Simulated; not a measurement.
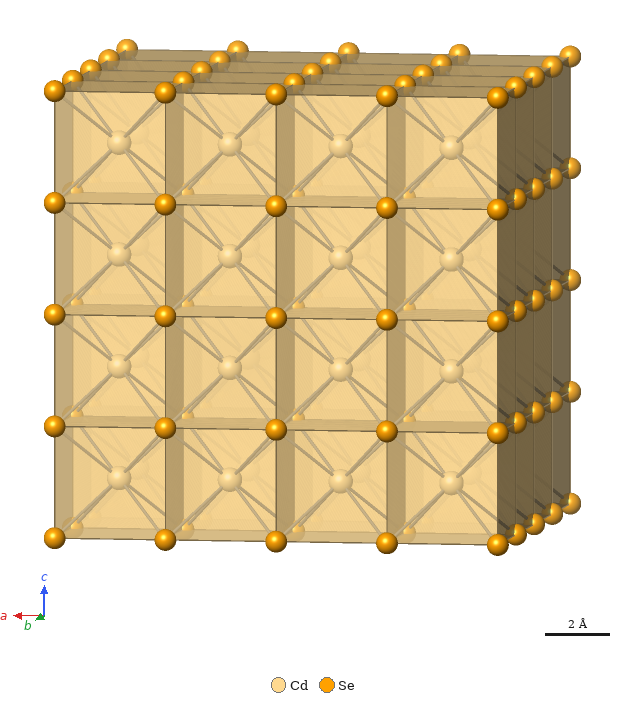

**Figure 1.** The structure (polyhedral view of the cell of the calculation, repeated 3 × 3 × 3, seen at an oblique angle; polyhedra are completed across the faces of the cell). An atom can appear more than once, as a periodic image.

## Run report: CdSe, single-point calculation

- system: CdSe (2 atoms in the cell)
- method: DFT, r2SCAN, plane waves, PAW, no spin polarisation

The structure was built on a prototype by a generator. The geometry comes from this level: r2SCAN.

The input
```yaml
crystal:
  lattice:
    - [3.5331017334, 0.0, 0.0]
    - [0.0, 3.5331017334, 0.0]
    - [0.0, 0.0, 3.5331017334]
  atoms:
    - { symbol: Cd, position: [0.0, 0.0, 0.0] }
    - { symbol: Se, position: [0.5, 0.5, 0.5] }
kpoints:
  mp_grid: { grid: [6, 6, 6] }
hamiltonian:
  xc: r2scan
scf:
  occupations: { method: fermi_dirac, width: 0.02 }
  n_extra_bands: 4
output:
  forces: true
  stress: true
  eigenvalues: true
```

Run as:
```bash
dft run input.yaml --threads 4 --pin off --max-ram 3686MiB --backend cpu --events-out ev --progress --plain --runs-dir out
```

Log
```
scf.n_extra_bands = 4 over 18 filled bands (N_el = 36.0): the run solves 22 bands
Engine: dft, aarch64-unknown-linux-gnu
Pseudopotentials: kind: paw
Pseudopotential: Cd, paw, valence charge 20, recommended cutoff 500 eV (meta_gga), Cd.paw
Pseudopotential: Se, paw, valence charge 16, recommended cutoff 500 eV (meta_gga), Se.paw
Functional definition: r2SCAN
  parameter k0 = 0.174
  parameter k1 = 0.065
  parameter a1 = 4.9479
  exchange = r2scan_x(k0 = k0, k1 = k1, a1 = a1)
  correlation = r2scan_c
Crystal: 2 atoms, lattice volume = 44.103 Å³
Basis set: ecut = 500 eV, 1141 PW (Γ), exchange–correlation on 108×108×108 points (64 copies of the dense FFT grid, shifted against one another)
Bands: 22, of which v1, the nominal top of the filled ones, is band 18 counted from 1 (17 counted from 0)
Symmetry: 48 space group operations
Space group: Pm-3m (ITA 221), of the structure as read, at distance tolerance 3.5e-5 Å
k-points: 20 of 216
Non-local potential: Cd, projectors of the file, l = 0: 3, l = 1: 2, l = 2: 2, l = 3: 1
Non-local potential: Se, projectors of the file, l = 0: 2, l = 1: 2, l = 2: 3, l = 3: 1
PAW form: soft (Blöchl's): semilocal exchange-correlation on the pseudo side does not see the compensation charge
PAW frozen core: Cd, regenerated for the run's functional (the file was generated under x = pbe(κ = 0.804, μ = 0.2195149727645171), c = pbe(β = 0.06672455060314922))
PAW frozen core: Se, regenerated for the run's functional (the file was generated under x = pbe(κ = 0.804, μ = 0.2195149727645171), c = pbe(β = 0.06672455060314922))
PAW one-centre angular grid: Cd, 590 points (default); XC on 160 Gauss nodes
PAW one-centre angular grid: Se, 590 points (default); XC on 160 Gauss nodes
Initial density: superposition of atomic densities (neutral atoms: chi_scale 0, normalization atom), corrected by the library's trained network
Initial wavefunctions: pseudopotential atomic-orbital guess
Functional: x = r2scan, c = r2scan; τ floored in thin density (d = 2e-4 eV/Å³)
SCF iter   1: F=—  HF=-13746.554099 eV  |F-HF|=—  |Δ(HF+E_count)|=         —  Δρ=1.57e-2  dr2=1.90e-1  dr2_τ=2.15e-2  ethr=1.77e-3  ⟨swp⟩=5.4  Hψ=1879  notcnv=0
preconditioner: auto → Kerker (q_TF=auto, 2.638 Å⁻¹)  [metal: Δε(μ)=0.060 eV  Ē_g=12.792 eV  σ=0.020 eV  W_gap=0.49  n_scr=18 (ndim 8)  ℏωp=23.7 eV  f_vac=0.000  D(μ)=1.91/eV (n_scr^D=18)]
SCF iter   2: F=—  HF=-13746.532495 eV  |F-HF|=—  |Δ(HF+E_count)|=   2.16e-2  Δρ=9.03e-3  dr2=6.55e-2  dr2_τ=1.83e-3  ethr=5.27e-4  ⟨swp⟩=2.0  Hψ=680  notcnv=0
preconditioner: auto → Resta (q_TF=auto, 2.638 Å⁻¹)  ε∞=4.4  [insulator: Δε(μ)=0.064 eV  Ē_g=12.800 eV  σ=0.020 eV  W_gap=0.58  n_scr=18 (ndim 8)  ℏωp=23.7 eV  f_vac=0.000  D(μ)=2.46/eV (n_scr^D=26)  ε∞_Penn≈4.4]
SCF iter   3: F=—  HF=-13746.527469 eV  |F-HF|=—  |Δ(HF+E_count)|=   5.03e-3  Δρ=3.27e-3  dr2=4.48e-3  dr2_τ=4.47e-4  ethr=1.82e-4  ⟨swp⟩=2.4  Hψ=649  notcnv=0
SCF iter   4: F=—  HF=-13746.526682 eV  |F-HF|=—  |Δ(HF+E_count)|=   7.87e-4  Δρ=1.02e-3  dr2=3.03e-4  dr2_τ=1.69e-5  ethr=1.25e-5  ⟨swp⟩=2.0  Hψ=821  notcnv=0
SCF iter   5: F=—  HF=-13746.526881 eV  |F-HF|=—  |Δ(HF+E_count)|=   1.99e-4  Δρ=3.56e-4  dr2=4.74e-5  dr2_τ=2.63e-6  ethr=8.42e-7  ⟨swp⟩=2.0  Hψ=705  notcnv=0
SCF iter   6: F=—  HF=-13746.526913 eV  |F-HF|=—  |Δ(HF+E_count)|=   3.24e-5  Δρ=1.08e-4  dr2=1.00e-5  dr2_τ=2.77e-7  ethr=1.32e-7  ⟨swp⟩=2.0  Hψ=588  notcnv=0
SCF iter   7: F=—  HF=-13746.526913 eV  |F-HF|=—  |Δ(HF+E_count)|=   1.16e-7  Δρ=2.83e-5  dr2=5.32e-7  dr2_τ=4.10e-8  ethr=2.79e-8  ⟨swp⟩=2.0  Hψ=507  notcnv=0
SCF iter   8: F=-13746.526913 eV  HF=-13746.526913 eV  |F-HF|=6.35e-9  |Δ(HF+E_count)|=   9.63e-8  Δρ=7.38e-6  dr2=2.53e-8  dr2_τ=8.34e-10  ethr=2.78e-10  ⟨swp⟩=5.0  Hψ=1902  notcnv=0
SCF 1 converged in 8 iterations: F = -13746.526913 eV  dr2 = 2.53e-8
  greatest PAW one-centre occupation: 1.002 electrons in one spin orbital (limit 2), on the Cd atom at site 0 (counted from 0), in its partial waves of l = 1
SCF converged after 8 iterations
Free energy (F): -13746.526913 eV
Harris-Foulkes:  -13746.526913 eV  (|F-HF|=6.35e-9)
Internal energy: -13746.521965 eV  (E = F + TS)
E sigma→0 (E₀):  -13746.524439 eV
Entropy (-TS):   -0.004949 eV (-2.474 meV/atom)
Fermi energy:    11.756626 eV
--- Per-component energies (eV) ---
  E_band       = -798.619783
  E_kinetic    = 624.386942
  E_local      = -5164.450831  (includes V_loc(G=0)·N_el)
  E_nonlocal   = -559.837031
  E_hartree    = 2492.970924
  E_xc         = -266.220765
  E_vxc        = -350.480430  (∫ρ·V_xc dr)
  E_paw        = -6032.227080  (= ΣΔE_a)
  E_vpaw       = -356.302816  (= ΣTr[D̂ρ^β])
  E_aug_tail   = -0.000196  (compensation charges beyond the density's cutoff)
  E_vtau       = 22.123161  (kinetic-family band-sum trace: ∫τ·v_τ [+ j·A + Jᵃ·Aᵃ] dr)
  E_ewald      = -4838.814387
  E_core_change = -2.329541  (= ΣΔE_core)
  E_smearing   = -0.004949  (= −TS)
  E_closure    = 0.000000  (closes the sum)
  Σ components = -13746.526913   (vs F -13746.526913, Δ=0.00e0)
--- Forces (eV/Å), atoms counted from 1 ---
  atom   1  Cd    -0.00000000     0.00000000     0.00000000
  atom   2  Se     0.00000000    -0.00000000     0.00000000
  max |Σ_I F_I| component: 1.62e-29 eV/Å
--- Stress (GPa, compression-positive) ---
       -0.023780       0.000000       0.000000
        0.000000      -0.023780       0.000000
        0.000000       0.000000      -0.023780
  P = ⅓ Tr σ = -0.0238 GPa (-0.238 kbar)
--- Band table (eV; the first three rows and the last of 20) ---
  k-point 0: bands = ["-93.9725", "-54.1344", "-54.1344", "-54.1344", "-36.2983", "-36.2983", "-36.2983", "-36.2983", "-36.2983", "-2.4836", "2.3475", "2.3475", "2.7720", "2.7720", "2.7720", "10.4248", "10.4248", "10.4248", "10.5683", "18.2763", "18.2763", "23.1772"]
  k-point 1: bands = ["-93.9725", "-54.1352", "-54.1343", "-54.1343", "-36.2984", "-36.2984", "-36.2983", "-36.2983", "-36.2979", "-2.2866", "2.3585", "2.4097", "2.7179", "2.7179", "2.7765", "8.1738", "10.7005", "10.7005", "12.3462", "18.4448", "19.0548", "21.7204"]
  k-point 2: bands = ["-93.9724", "-54.1367", "-54.1342", "-54.1342", "-36.2986", "-36.2986", "-36.2983", "-36.2982", "-36.2969", "-1.8237", "2.3806", "2.5010", "2.6140", "2.6140", "2.7855", "6.2429", "11.3343", "11.3343", "13.7697", "17.8089", "18.8782", "19.6327"]
  k-point 19: bands = ["-93.9722", "-54.1371", "-54.1371", "-54.1371", "-36.2991", "-36.2991", "-36.2991", "-36.2955", "-36.2955", "-0.2086", "2.2355", "2.2355", "2.2355", "2.9258", "2.9258", "9.3407", "9.3407", "9.3407", "13.4311", "13.4311", "13.4311", "13.7314"]
```

Summary

```json
{"quantity": "outcome", "value": "converged"}
{"quantity": "space group (tolerance 0.01 Å)", "value": "Pm-3m (221)"}
{"quantity": "electrons treated", "value": "36"}
{"quantity": "free energy", "value": "−13746.5269 eV"}
{"quantity": "Fermi energy", "value": "11.757 eV"}
{"quantity": "band gap", "value": "none (metallic)"}
{"quantity": "pressure", "value": "−0.02 GPa"}
{"quantity": "largest force (length of the vector)", "value": "under 0.001 eV/Å"}
{"quantity": "hardware", "value": "4 threads of Arm Neoverse N1, 112 GiB of memory available, shared host"}
{"quantity": "wall time", "value": "1.9 s (CPU time 6.3 s)"}
{"quantity": "peak memory", "value": "0.4 GiB"}
```
